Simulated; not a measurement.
# Geometry relaxation, with input and output: ZrSiH$_{5}$OF$_{3}$

The run: geometry relaxation of ZrSiH$_{5}$OF$_{3}$. Method and program: RKS PBE/def2-SVP.

The input holds or restrains some coordinates. It belongs to a series of runs on one base structure; here: pulled along the bonds that form and break, towards end A.

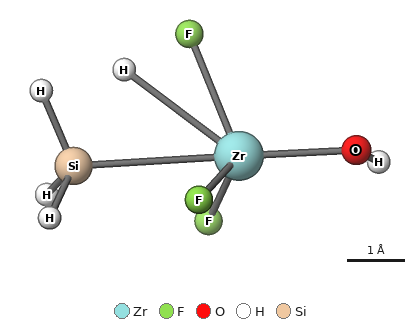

Figure 1. The starting structure (ball-and-stick view, seen at a tilt). Sticks mark near contacts.

### The input
```yaml
crystal:
  periodic: [false, false, false]
  atoms:
    - { symbol: Zr, position_ang: [0.0, 0.0, 0.0] }
    - { symbol: F, position_ang: [0.0, 0.0, 2.33] }
    - { symbol: F, position_ang: [1.8671, 0.0, -0.6593] }
    - { symbol: O, position_ang: [-0.975, 1.6891, -0.6893] }
    - { symbol: H, position_ang: [-1.9328, 1.4584, -0.9117] }
    - { symbol: F, position_ang: [-0.9326, -1.6157, -0.6593] }
    - { symbol: Si, position_ang: [1.5188, -2.3064, 0.9176] }
    - { symbol: H, position_ang: [0.7001, -3.509, 0.7954] }
    - { symbol: H, position_ang: [2.722, -2.4528, 0.1037] }
    - { symbol: H, position_ang: [1.8974, -2.1161, 2.3147] }
    - { symbol: H, position_ang: [0.7142, -1.0845, 2.1702] }
basis:
  gaussian: { orbitals: def2-SVP }
hamiltonian:
  xc: pbe
relax:
  f_tol: 0.15
  max_steps: 25
  restrain:
    - { distance: [0, 6], at: 3.81, k: 30.0 }
    - { distance: [10, 1], at: 2.12, k: 30.0 }
    - { distance: [0, 1], at: 1.98, k: 30.0 }
    - { distance: [10, 6], at: 1.46, k: 30.0 }
```

Hardware: 4 threads of Intel Xeon @ 2.60GHz (Ice Lake), 24 GiB of memory available, shared host.

Command:
```bash
dft run input.yaml --threads 4 --pin off --max-ram 5120MiB --backend cpu --events-out ev --progress --plain --runs-dir out
```

### The program's output
```
The last accepted step is kept in [file] (removed where the run ends without a failure and the disk answers)
Engine: dft, x86_64-unknown-linux-gnu
Functional definition: PBE
  parameter kappa = 0.804
  parameter beta = 0.06672455060314922
  exchange = pbe_x(kappa = kappa, mu = beta*pi^2/3)
  correlation = pbe_c(beta = beta)
1351 factors; their error is unknown
mean field evaluation 1: about -19405.4429 eV, gradient 8.1e1 eV
mean field evaluation 2: about -19164.4394 eV, gradient 3.2e2 eV
mean field evaluation 4: about -19415.7771 eV, gradient 2.9e1 eV
mean field evaluation 8: about -19417.4677 eV, gradient 8.4e-1 eV
mean field evaluation 16: about -19417.3929 eV, gradient 2.1e-3 eV
mean field -19417.39294225 eV, -713.5760290462 hartree, gradient 1.9e-5 eV, S^2 0.000000; 0 other end points of the search recorded, 0 dependent functions left out
the calculation of the forces begins
reference -19417.39302458 eV, -713.5760320714 hartree; 33, 33 occupied and 97, 97 virtual orbitals, 1351 factors
relax step   1: F+E_penalty+E_count = -19417.39294225 eV  Δ(F+E_penalty+E_count) = +0.000e0 eV  max|allowed force component| = 2.014e0 eV/Å  E_restraint = 27.12592673 eV  max|allowed force component, restraints' pulls added| = 2.828e1 eV/Å  Δτ_max = 0.0000 Å  (32 SCF iters, accepted)
  distance Zr 0 - Si 6 = 2.9100 Å
  distance H 10 - F 1 = 1.3083 Å
  distance Zr 0 - F 1 = 2.3300 Å
  distance H 10 - Si 6 = 1.9260 Å
these checks for a lower state are left out or cut short: starts, cluster_reference, orbital_swaps, neighbouring_geometries, increment
1351 factors; their error is unknown
mean field -19417.47724726 eV, -713.5791271979 hartree, gradient 1.3e-5 eV, S^2 0.000000; 0 other end points of the search recorded, 0 dependent functions left out
[... from here on the field's lines of each further geometry are left out, up to the last ...]
relax step   2: F+E_penalty+E_count = -19417.47724726 eV  Δ(F+E_penalty+E_count) = -8.431e-2 eV  max|allowed force component| = 3.740e0 eV/Å  E_restraint = 12.17508946 eV  max|allowed force component, restraints' pulls added| = 1.907e1 eV/Å  Δτ_max = 0.1996 Å  (38 SCF iters, accepted)
relax step   3: F+E_penalty+E_count = -19417.99469230 eV  Δ(F+E_penalty+E_count) = -5.174e-1 eV  max|allowed force component| = 4.984e0 eV/Å  E_restraint = 3.64445934 eV  max|allowed force component, restraints' pulls added| = 7.470e0 eV/Å  Δτ_max = 0.1987 Å  (35 SCF iters, accepted)
relax step   4: F+E_penalty+E_count = -19419.31370942 eV  Δ(F+E_penalty+E_count) = -1.319e0 eV  max|allowed force component| = 3.647e0 eV/Å  E_restraint = 0.60103999 eV  max|allowed force component, restraints' pulls added| = 2.839e0 eV/Å  Δτ_max = 0.1927 Å  (35 SCF iters, accepted)
relax step   5: F+E_penalty+E_count = -19420.15375628 eV  Δ(F+E_penalty+E_count) = -8.400e-1 eV  max|allowed force component| = 1.783e0 eV/Å  E_restraint = 0.22017722 eV  max|allowed force component, restraints' pulls added| = 1.707e0 eV/Å  Δτ_max = 0.1948 Å  (28 SCF iters, accepted)
relax step   6: F+E_penalty+E_count = -19420.66659655 eV  Δ(F+E_penalty+E_count) = -5.128e-1 eV  max|allowed force component| = 1.114e0 eV/Å  E_restraint = 0.09992409 eV  max|allowed force component, restraints' pulls added| = 1.032e0 eV/Å  Δτ_max = 0.1949 Å  (30 SCF iters, accepted)
relax step   7: F+E_penalty+E_count = -19421.01057072 eV  Δ(F+E_penalty+E_count) = -3.440e-1 eV  max|allowed force component| = 9.421e-1 eV/Å  E_restraint = 0.05394527 eV  max|allowed force component, restraints' pulls added| = 4.865e-1 eV/Å  Δτ_max = 0.2000 Å  (29 SCF iters, accepted)
relax step   8: F+E_penalty+E_count = -19421.16650964 eV  Δ(F+E_penalty+E_count) = -1.559e-1 eV  max|allowed force component| = 7.857e-1 eV/Å  E_restraint = 0.02128977 eV  max|allowed force component, restraints' pulls added| = 1.575e-1 eV/Å  Δτ_max = 0.2000 Å  (34 SCF iters, accepted)
relax step   9: F+E_penalty+E_count = -19421.20992919 eV  Δ(F+E_penalty+E_count) = -4.342e-2 eV  max|allowed force component| = 7.273e-1 eV/Å  E_restraint = 0.01638816 eV  max|allowed force component, restraints' pulls added| = 3.950e-1 eV/Å  Δτ_max = 0.2000 Å  (32 SCF iters, accepted)
the calculation of the forces begins
reference -19421.22300833 eV, -713.7167813783 hartree; 33, 33 occupied and 97, 97 virtual orbitals, 1351 factors
relax step  10: F+E_penalty+E_count = -19421.22292750 eV  Δ(F+E_penalty+E_count) = -1.300e-2 eV  max|allowed force component| = 6.901e-1 eV/Å  E_restraint = 0.01629468 eV  max|allowed force component, restraints' pulls added| = 1.378e-1 eV/Å  Δτ_max = 0.1223 Å  (28 SCF iters, accepted)
  distance Zr 0 - Si 6 = 3.8142 Å
  distance H 10 - F 1 = 2.1320 Å
  distance Zr 0 - F 1 = 1.9553 Å
  distance H 10 - Si 6 = 1.4777 Å
1351 factors; their error is unknown
mean field evaluation 96: about -19420.2321 eV, gradient 2.4e1 eV
```

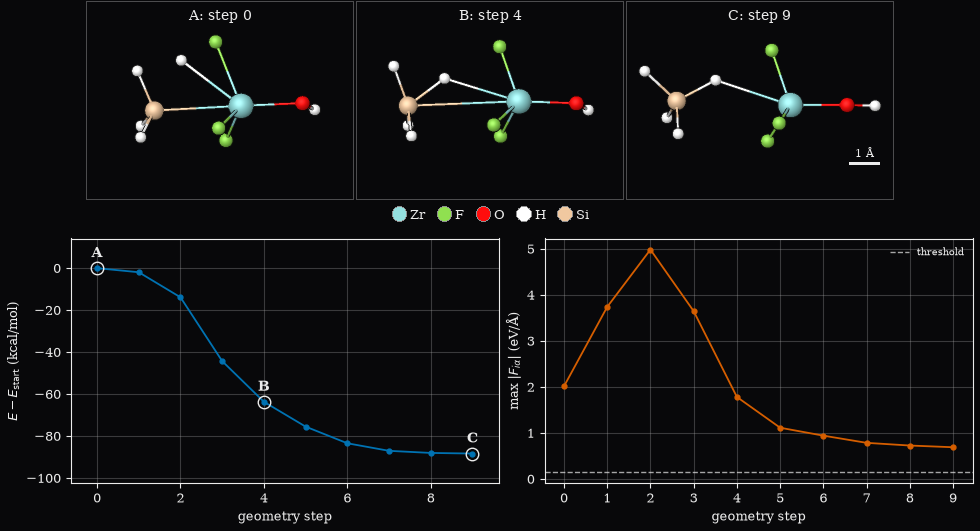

Figure 2. Frames of the restrained relaxation (ball-and-stick view, seen at a tilt) above the curves, on which the letters mark them (the first geometry is step 0 here and step 1 in the log).

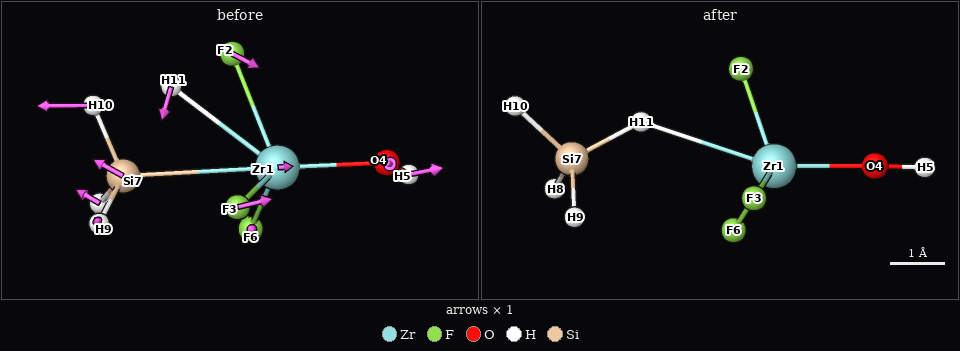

Figure 3. Before (left) and after (right) the restrained relaxation, at one scale (ball-and-stick view, seen at a tilt). The pink arrows give the displacements, at true length. The largest move after the best rigid fit is that of H10, 1.10 Å. By element the largest moves are H 1.10 Å, F 0.71 Å, Si 0.68 Å, O 0.41 Å, Zr 0.32 Å. Distances before and after: Zr1–Si7 2.910 → 3.814 Å, Si7–H11 1.926 → 1.478 Å, Zr1–F2 2.330 → 1.955 Å, Zr1–O4 2.069 → 1.913 Å. New bonds form: Si7–H11 (1.93 → 1.48 Å). Bonds break: Zr1–Si7 (2.91 → 3.81 Å). Among the angles that change: Zr1–O4–H5 109.5° → 172.8°, F2–Zr1–H11 30.9° → 52.6°, O4–Zr1–H11 140.3° → 158.6°. The energy falls by 88.3 kcal/mol in 9 geometry steps. The largest force component goes from 2 to 0.69 eV/Å. (Atoms are counted from 1 in the order of the input.)

```
mean field -19421.22292750 eV, -713.7167784081 hartree, gradient 1.2e-5 eV, S^2 0.000000; 1 other end points of the search recorded, 0 dependent functions left out
the calculation of the forces begins
reference -19421.22300833 eV, -713.7167813783 hartree; 33, 33 occupied and 97, 97 virtual orbitals, 1351 factors
Total energy: -19421.22300833 eV, -713.7167813783 hartree
Atom 0 at    -0.175775     0.245209    -0.091312 Å, force     0.025588     0.072764     0.601808 eV/Å
Atom 1 at    -0.218153     0.334418     1.861461 Å, force    -0.181876     0.262882    -0.690149 eV/Å
Atom 2 at     1.577850     0.649091    -0.772361 Å, force    -0.133931    -0.059953     0.074197 eV/Å
Atom 3 at    -1.374786     1.582531    -0.750843 Å, force    -0.025137    -0.071807     0.009642 eV/Å
Atom 4 at    -2.065967     2.172638    -1.084748 Å, force     0.066480    -0.026609     0.018970 eV/Å
Atom 5 at    -0.768608    -1.471170    -0.733917 Å, force     0.055798     0.115849     0.035184 eV/Å
Atom 6 at     1.714222    -2.686715     1.451247 Å, force     0.418005    -0.679476     0.007446 eV/Å
Atom 7 at     0.789154    -3.855685     1.247606 Å, force     0.016483     0.079836    -0.011395 eV/Å
Atom 8 at     2.632508    -2.545978     0.269435 Å, force    -0.031918    -0.004878    -0.005568 eV/Å
Atom 9 at     2.536769    -2.917088     2.697080 Å, force    -0.076558     0.071995    -0.105143 eV/Å
Atom 10 at     0.931986    -1.444252     1.618353 Å, force    -0.132934     0.239397     0.065008 eV/Å
Dipole moment:    -0.344303     0.276890    -0.158095 e Å
```

### Trajectory as extended XYZ (Å, eV, eV/Å), 10 frames, from step=1 to step=10
```
11
Properties=species:S:1:pos:R:3:forces:R:3 step=1 energy=-19417.39294
Zr    0.0000    0.0000    0.0000    1.0746  -1.3264   0.4858
F     0.0000    0.0000    2.3300    0.1987  -0.2869  -1.4924
F     1.8671    0.0000   -0.6593   -1.7344   0.8612   0.0925
O    -0.9750    1.6891   -0.6893   -0.6677  -2.0136   0.4482
H    -1.9328    1.4584   -0.9117    1.1205   0.6620   0.1635
F    -0.9326   -1.6157   -0.6593    0.2860   1.9192   0.1541
Si    1.5188   -2.3064    0.9176   -1.1443   0.6275   0.3257
H     0.7001   -3.5090    0.7954   -0.3433  -0.7753   0.2117
H     2.7220   -2.4528    0.1037    0.6820   0.1825  -0.2784
H     1.8974   -2.1161    2.3147    0.8402  -0.6251   1.5120
H     0.7142   -1.0845    2.1702   -0.3124   0.7749  -1.6225
11
Properties=species:S:1:pos:R:3:forces:R:3 step=2 energy=-19417.47725
Zr   -0.0809    0.1260    0.0178    2.7277  -3.7399   1.9854
F    -0.0596    0.0907    2.2446   -0.5906   0.9683  -2.3709
F     1.8344    0.0119   -0.6534   -2.3649   0.8540   0.5060
O    -0.9848    1.6876   -0.6893   -1.0739  -0.4319  -0.1532
H    -1.9290    1.4637   -0.9120    0.5003   0.6462  -0.0580
F    -0.9262   -1.5834   -0.6537    0.4459   2.3976   0.4748
Si    1.5769   -2.4031    1.0259   -1.0938   0.8818  -0.6431
H     0.6935   -3.5251    0.8001   -0.5270  -0.8822   0.2164
H     2.7291   -2.4519    0.1040    0.2636   0.4328  -0.1116
H     1.9135   -2.1234    2.3532    1.7224  -1.0386   2.8047
H     0.8122   -1.2300    2.0749   -0.0097  -0.0882  -2.6504
11
Properties=species:S:1:pos:R:3:forces:R:3 step=3 energy=-19417.99469
Zr   -0.1292    0.2075    0.0557    3.5166  -4.9841   2.1456
F    -0.1414    0.2163    2.1501   -0.5492   0.8941  -2.4525
F     1.7953    0.0245   -0.6418   -2.4325   0.8089   0.7341
O    -1.0003    1.6932   -0.6955   -1.2727   0.9230  -0.6209
H    -1.9310    1.4734   -0.9164   -0.1057   0.5702  -0.2546
F    -0.9186   -1.5437   -0.6430    0.4803   2.4431   0.6948
Si    1.6350   -2.4984    1.1093   -0.6588   0.4812  -1.4330
H     0.6834   -3.5394    0.8031   -0.5539  -0.8811   0.2136
H     2.7302   -2.4421    0.1019   -0.0195   0.4893   0.0486
H     1.9497   -2.1476    2.4028    2.1818  -1.2167   3.3680
H     0.9061   -1.3807    1.9858   -0.5865   0.4722  -2.4436
11
Properties=species:S:1:pos:R:3:forces:R:3 step=4 energy=-19419.31371
Zr   -0.1449    0.2552    0.0619    2.5242  -3.6468   1.0012
F    -0.1910    0.2994    2.0335   -0.3967   0.6477  -0.9672
F     1.7099    0.0624   -0.6117   -1.2970   0.6644   0.3869
O    -1.0419    1.7314   -0.7196   -0.7203   0.8150  -0.4262
H    -1.9609    1.5041   -0.9401   -0.4629   0.4439  -0.3253
F    -0.9076   -1.4485   -0.6136    0.1397   1.4967   0.4424
Si    1.7219   -2.6353    1.2135   -0.5924   0.8406  -1.2728
H     0.6702   -3.5761    0.8224   -0.1923  -0.7409   0.2650
H     2.7246   -2.4189    0.1083   -0.1684   0.1886   0.3221
H     2.0626   -2.2476    2.5221    1.7392  -1.2245   2.3684
H     0.9363   -1.4631    1.8353   -0.5729   0.5154  -1.7944
11
Properties=species:S:1:pos:R:3:forces:R:3 step=5 energy=-19420.15376
Zr   -0.1400    0.2654    0.0388    1.2218  -1.7825   1.1958
F    -0.2019    0.3227    2.0011   -0.3153   0.5284  -0.7899
F     1.6701    0.1122   -0.6070   -0.2226   0.4836  -0.0221
O    -1.0778    1.7618   -0.7386   -0.3143   0.1991  -0.1457
H    -1.9969    1.5396   -0.9665   -0.3653   0.3900  -0.2542
F    -0.9204   -1.3835   -0.6014   -0.1745   0.5352   0.0813
Si    1.7517   -2.6830    1.2755   -0.7785   1.3841  -0.8297
H     0.6860   -3.6213    0.8590    0.0551  -0.6681   0.3026
H     2.7141   -2.4134    0.1406   -0.0701  -0.0484   0.3745
H     2.1723   -2.3744    2.6213    1.1423  -1.1416   1.2654
H     0.9220   -1.4630    1.6892   -0.1787   0.1203  -1.1778
11
Properties=species:S:1:pos:R:3:forces:R:3 step=6 energy=-19420.66660
Zr   -0.1443    0.2858    0.0164    0.7282  -0.9931   1.1142
F    -0.2049    0.3327    1.9756   -0.2851   0.4905  -0.7446
F     1.6596    0.1784   -0.6242    0.0111   0.3753  -0.1016
O    -1.1130    1.7841   -0.7560   -0.1994  -0.0879  -0.0215
H    -2.0367    1.5857   -0.9945   -0.2093   0.3599  -0.1815
F    -0.9534   -1.3387   -0.6058   -0.2176   0.2024  -0.0262
Si    1.7491   -2.6818    1.3194   -0.5368   1.1110  -0.3535
H     0.7207   -3.6850    0.9105    0.2051  -0.4506   0.3044
H     2.7143   -2.4240    0.1862   -0.0049  -0.1262   0.3085
H     2.2754   -2.5222    2.6956    0.5691  -0.9117   0.3228
H     0.9124   -1.4520    1.5887   -0.0604   0.0304  -0.6209
11
Properties=species:S:1:pos:R:3:forces:R:3 step=7 energy=-19421.01057
Zr   -0.1621    0.2848   -0.0162    0.3877  -0.4140   0.9421
F    -0.2106    0.3460    1.9417   -0.2460   0.4004  -0.7398
F     1.6374    0.2663   -0.6761    0.0124   0.2267  -0.0612
O    -1.1495    1.7904   -0.7545   -0.2727  -0.2169  -0.0244
H    -2.0793    1.7094   -1.0442    0.0820   0.2861  -0.0485
F    -1.0040   -1.3168   -0.6429   -0.1382   0.0523  -0.0214
Si    1.7445   -2.6644    1.3634   -0.1421   0.3718  -0.1629
H     0.8006   -3.7668    0.9978    0.1033  -0.2113   0.1698
H     2.7302   -2.4454    0.2460   -0.0095  -0.0441   0.1648
H     2.3646   -2.6998    2.7179    0.2838  -0.4865   0.0976
H     0.9073   -1.4406    1.5792   -0.0608   0.0355  -0.3161
11
Properties=species:S:1:pos:R:3:forces:R:3 step=8 energy=-19421.16651
Zr   -0.1548    0.2798   -0.0640    0.1430  -0.0701   0.7857
F    -0.1883    0.3594    1.8910   -0.2052   0.3100  -0.6936
F     1.6281    0.4513   -0.7513   -0.0140   0.0527  -0.0078
O    -1.2173    1.7408   -0.7476   -0.1336  -0.1290  -0.0075
H    -2.1287    1.8677   -1.0608    0.0405   0.1538  -0.0215
F    -0.9685   -1.3380   -0.6951   -0.0122  -0.0034  -0.0028
Si    1.7270   -2.6732    1.4226    0.2403  -0.3278  -0.0726
H     0.8395   -3.8421    1.1144    0.0047  -0.0332   0.0430
H     2.7035   -2.4745    0.2992    0.0095  -0.0074   0.0197
H     2.4459   -2.8544    2.7275    0.0362  -0.0740  -0.0158
H     0.8926   -1.4540    1.5761   -0.1093   0.1283  -0.0267
11
Properties=species:S:1:pos:R:3:forces:R:3 step=9 energy=-19421.20993
Zr   -0.1507    0.2613   -0.0880   -0.1174   0.1225   0.7273
F    -0.1937    0.3480    1.8657   -0.1746   0.2706  -0.6913
F     1.6125    0.5890   -0.7707    0.0010  -0.0108  -0.0013
O    -1.3166    1.6353   -0.7459   -0.3394   0.0681  -0.1218
H    -2.1271    2.0670   -1.0783    0.3950  -0.1417   0.1429
F    -0.8420   -1.4134   -0.7245    0.0486  -0.0106  -0.0010
Si    1.7172   -2.6868    1.4449    0.3447  -0.5624  -0.0157
H     0.8091   -3.8584    1.2037   -0.0002   0.0286  -0.0028
H     2.6568   -2.5220    0.2849   -0.0053  -0.0041  -0.0115
H     2.5006   -2.9014    2.7123   -0.0162   0.0236  -0.0554
H     0.9132   -1.4556    1.6079   -0.1362   0.2164   0.0306
11
Properties=species:S:1:pos:R:3:forces:R:3 step=10 energy=-19421.22293
Zr   -0.1758    0.2452   -0.0913    0.0256   0.0728   0.6018
F    -0.2182    0.3344    1.8615   -0.1819   0.2629  -0.6901
F     1.5778    0.6491   -0.7724   -0.1339  -0.0600   0.0742
O    -1.3748    1.5825   -0.7508   -0.0251  -0.0718   0.0096
H    -2.0660    2.1726   -1.0847    0.0665  -0.0266   0.0190
F    -0.7686   -1.4712   -0.7339    0.0558   0.1158   0.0352
Si    1.7142   -2.6867    1.4512    0.4180  -0.6795   0.0074
H     0.7892   -3.8557    1.2476    0.0165   0.0798  -0.0114
H     2.6325   -2.5460    0.2694   -0.0319  -0.0049  -0.0056
H     2.5368   -2.9171    2.6971   -0.0766   0.0720  -0.1051
H     0.9320   -1.4443    1.6184   -0.1329   0.2394   0.0650
```

### Results in brief

```csv
quantity,value
outcome,converged under the restraints of the input
total energy,−19421.2230 eV
mean-field energy,−19421.2230 eV
"largest force (length of the vector) at the end, held atoms and coordinates included",0.798 eV/Å
wall time,17 s (CPU time 60 s)
peak memory,0.21 GiB
```
